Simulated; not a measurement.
**GaH5N2O···HCl: density, localisation and related maps**

Input file:

```
crystal:
  periodic: [false, false, false]
  atoms:
    - { symbol: Ga, position_ang: [0.0, 0.0, 0.0] }
    - { symbol: O, position_ang: [0.0, 0.0, 2.14] }
    - { symbol: H, position_ang: [-0.9095, -0.2814, 2.4771] }
    - { symbol: "N", position_ang: [1.6714, 0.0, -0.965] }
    - { symbol: H, position_ang: [2.138, -0.9179, -1.2168] }
    - { symbol: H, position_ang: [2.1227, 0.9179, -1.2432] }
    - { symbol: "N", position_ang: [-1.6714, 0.0, -0.965] }
    - { symbol: H, position_ang: [-2.3403, -0.8164, -0.8664] }
    - { symbol: H, position_ang: [-1.9204, 0.8164, -1.5936] }
    - { symbol: Cl, position_ang: [0.1138, 2.4077, 0.8009] }
    - { symbol: H, position_ang: [0.0599, 1.267, 1.9489] }
basis:
  gaussian: { orbitals: def2-SVP }
hamiltonian:
  xc: revpbe
relax:
  f_tol: 0.15
  max_steps: 25
  restrain:
    - { distance: [0, 9], at: 3.44, k: 30.0 }
    - { distance: [10, 1], at: 2.21, k: 30.0 }
    - { distance: [0, 1], at: 1.79, k: 30.0 }
    - { distance: [10, 9], at: 1.37, k: 30.0 }
output:
  orbitals: {}
```

Run with:

```sh
dft run input.yaml --threads 4 --pin off --max-ram 5120MiB --backend cpu --events-out ev --progress --plain --runs-dir out
```

The fields are those of the run's last geometry, not of the input's.

Not at a stationary point (largest force 0.8 eV/Å).

Theory: RKS revPBE/def2-SVP.

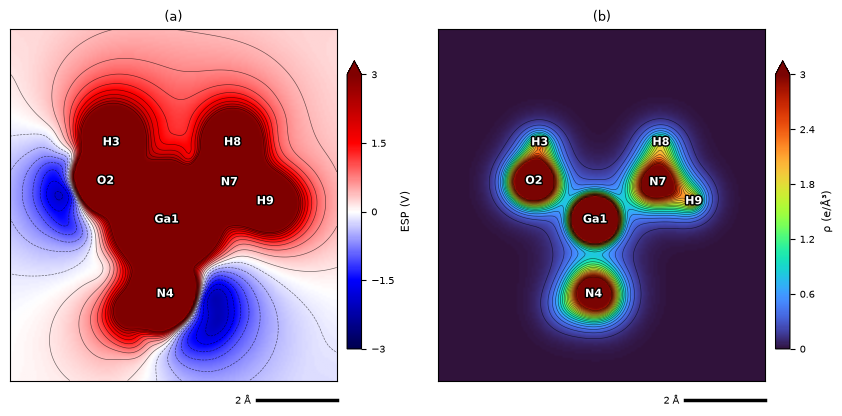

Figure 1. (a) molecular electrostatic potential; (b) electron density on the plane of atoms Ga1, O2 and H3.

Describe what can be read from this map.

Answer.
- Atoms in the plane: Ga, O, H and N.
- Ga–O (1.81 Å): the density is about 0.81 e/Å³ at the midpoint.
- Ga–N (1.83 Å): ρ at the midpoint is about 0.88 e/Å³.
- O–H (0.98 Å): ρ is about 3.5 e/Å³ halfway.
- N–H (1.02 Å): ρ at the midpoint is about 2.7 e/Å³.
- Outside the dense part of the complex the potential is most negative (−2.1 V) near N4.

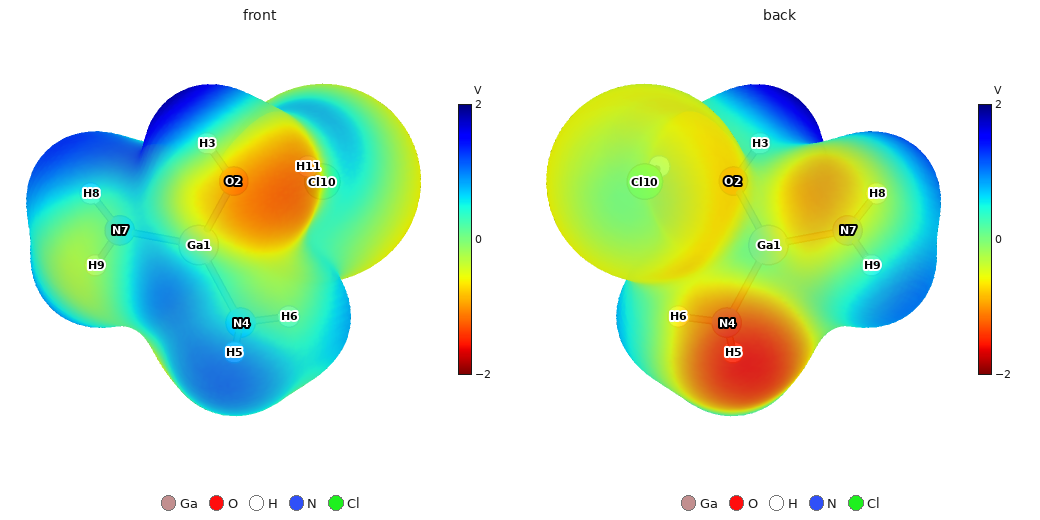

Figure 2. The molecular electrostatic potential painted on the density surface at 0.001 e/bohr³, seen from the front and from behind; red is negative and blue positive.

Which sites attract a positive test charge, and which a negative one?

Answer. A positive charge is drawn to the negative regions and a negative charge to the positive ones. The most negative region (about −1.5 V) lies over N4, the most positive (about +1.8 V) over H3. N4 is a likely acceptor of a hydrogen bond.

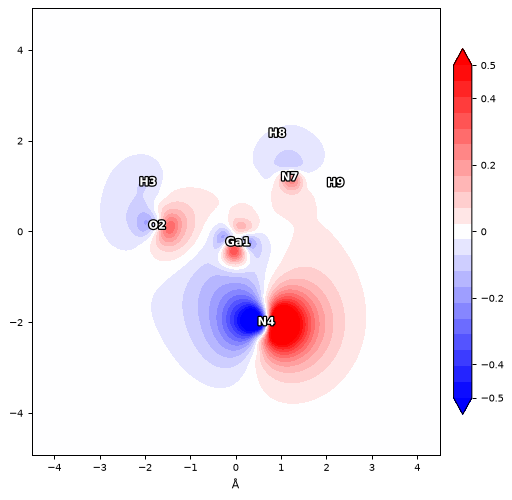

Figure 3. The HOMO on the plane of atoms N4, Ga1 and N7 (values in Å⁻³ᐟ²; the overall sign is arbitrary).

Where does this orbital lie, and at what energy?

Answer. It lies mainly on N4 (about 50 %), N7 (about 25 %) and Ga1 (about 10 %); largely a combination of lone pairs on N4 and N7. Its energy is −5.47 eV.

Run time: the revPBE/def2-SVP relaxation behind this (11 atoms in its input) took 12 s of wall time on 4 threads of Intel Xeon Platinum 8375C (Ice Lake), with a peak memory of 0.2 GiB. The host was shared with other jobs. The program was a development build.
